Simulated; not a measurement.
# CH5NOSi (SMILES N[SiH2]C=O): what the fields show

```xyz
9

N    -0.7486    0.8194   -0.9659
Si    0.2719   -0.4668   -0.4952
C     0.2812   -0.3298    1.4280
O    -0.2525    0.6055    1.9826
H    -0.8138    1.1930   -1.8987
H    -0.9856    1.4994   -0.2557
H     1.6909   -0.3975   -0.9604
H    -0.2308   -1.8156   -0.8802
H     0.7873   -1.1076    2.0457
```

These are results of RKS PBE0/def2-mTZVP, not measurements.

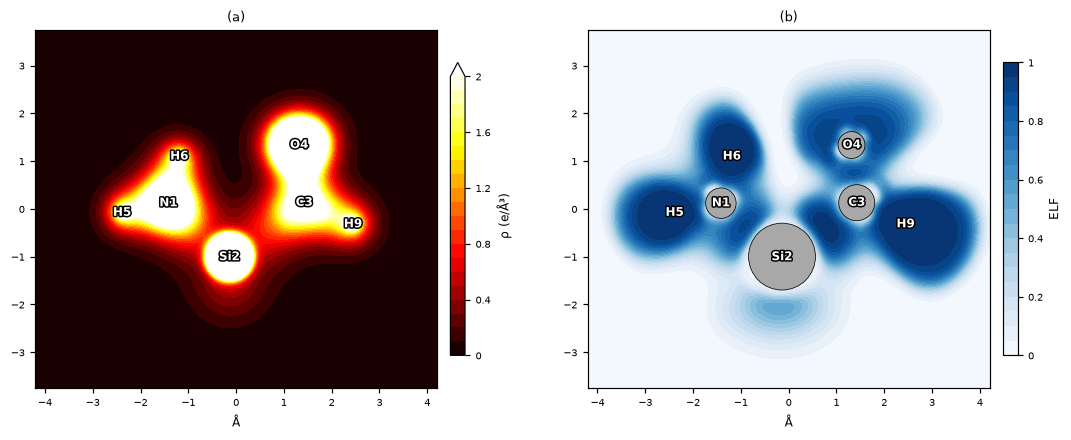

Figure 1. (a) electron density; (b) electron localisation function on the plane of atoms Si2, C3 and H9. Grey discs cover the atomic cores in the ELF map.

Question: Read the bonding off the picture.

Answer: The plane passes through N, Si, C, O and H nuclei. C–O (1.21 Å): the density is about 3.3 e/Å³ at the midpoint; the ELF peaks at about 0.85 between the atoms: a multiple bond. Si–N (1.71 Å): ρ is about 1.1 e/Å³ halfway; the ELF peaks at about 0.90 between the atoms: a polar covalent bond. C–Si (1.93 Å): ρ is about 0.91 e/Å³ halfway; the ELF peaks at about 1 between the atoms, as expected for localised, covalent bonding. N–H (1.01 Å): ρ is about 2.8 e/Å³ halfway; the ELF climbs to about 1 towards the hydrogen, as it does in any bond to H (a covalent bond by its length). C–H (1.11 Å): ρ is about 2 e/Å³ halfway; the ELF climbs to about 1 towards the hydrogen; an ordinary covalent bond to hydrogen. The ELF also peaks beside O4, away from the bonds: lone-pair regions.

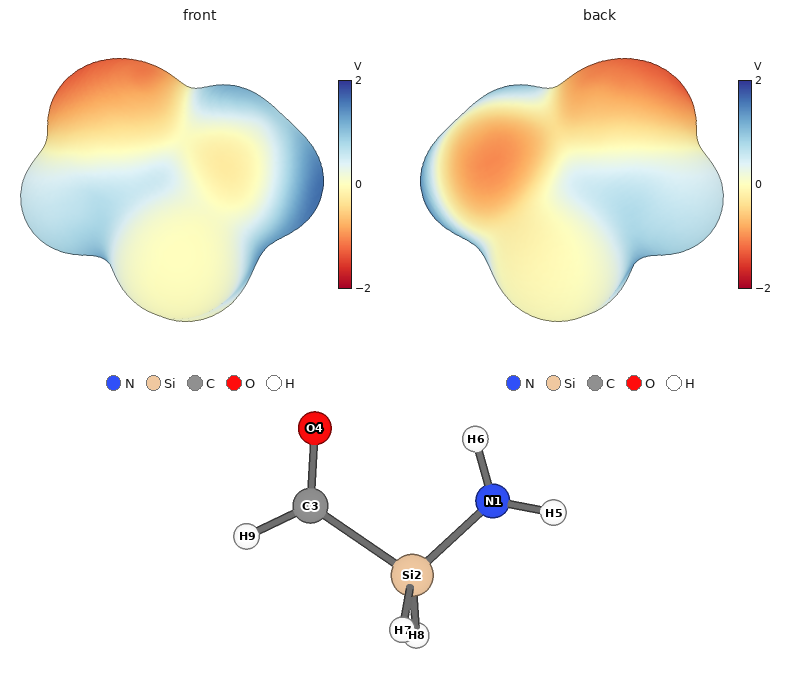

Figure 2. The electrostatic potential painted on the density surface at 0.001 e/bohr³, seen from the front and from behind; red is negative and blue positive. The bare structure is drawn below in the same view.

Question: Where is the surface potential most negative and most positive?

Answer: The most negative region (about −1.3 V) lies over O4, the most positive (about +1.6 V) over H5. O4 is a likely acceptor of a hydrogen bond.

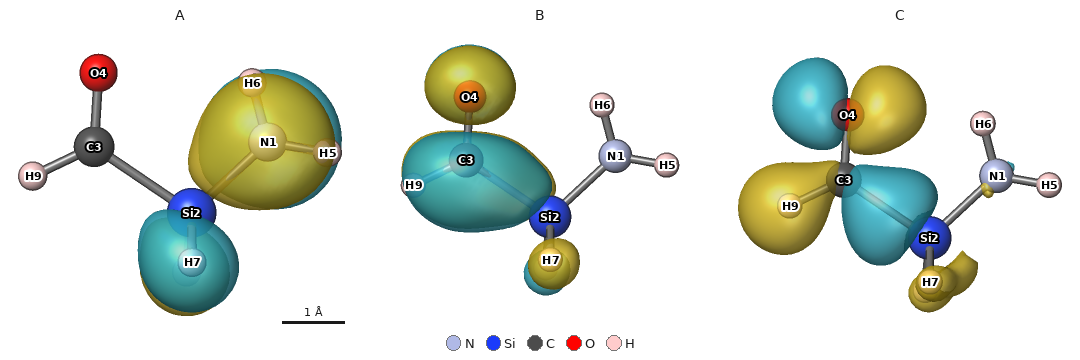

Figure 3. Three frontier orbitals at ±0.1 Å⁻³ᐟ² (yellow and cyan are the two phases), in no order.

Question: Order the three orbitals by energy and name them.

Answer: A is the HOMO−1 (−7.48 eV). It lies mainly on N1 (about 65 %) and H7 (about 5 %). C is the HOMO (−7.12 eV). It lies mainly on O4 (about 50 %), C3 (about 20 %), Si2 (about 15 %) and H9 (about 10 %). B is the LUMO (−1.48 eV). It lies mainly on C3 (about 45 %) and O4 (about 35 %); π-antibonding (π*) across C3–O4.

Question: What is the HOMO–LUMO gap?

Answer: 5.64 eV between the orbital energies.

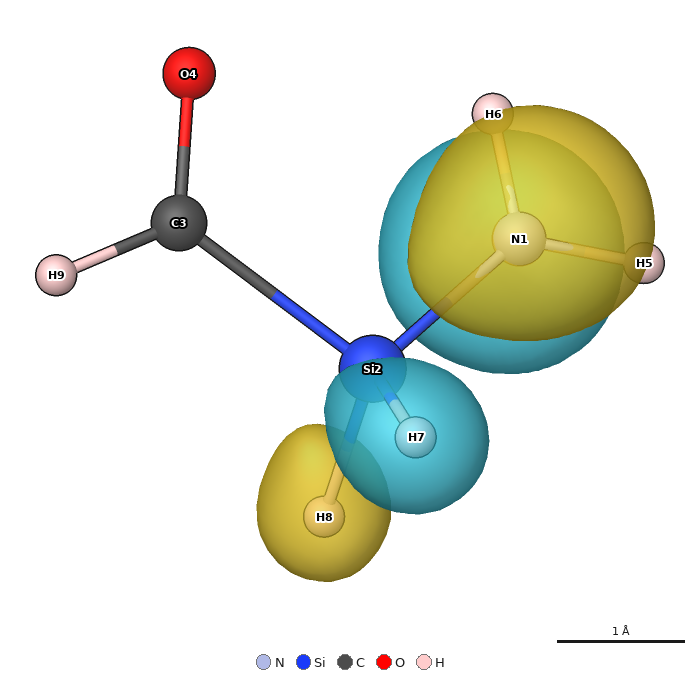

Figure 4. The HOMO−1 at ±0.15 Å⁻³ᐟ² (yellow and cyan are the two phases), seen at a tilt.

Question: What is the character of this orbital?

Answer: Its weight (Hirshfeld) is mainly on N1 (about 65 %) and H7 (about 5 %). Its energy is −7.48 eV.

The PBE0/def2-mTZVP relaxation behind this (9 atoms in its input) took 16 s on 2 threads of Intel Xeon Platinum 8488C (Sapphire Rapids), with a peak memory of 0.21 GiB. Launch command: `dft run input.yaml --threads 2 --pin off --max-ram 3072MiB --backend cpu --events-out ev --progress --plain --runs-dir out`. The host was shared with other jobs. The program was a development build.
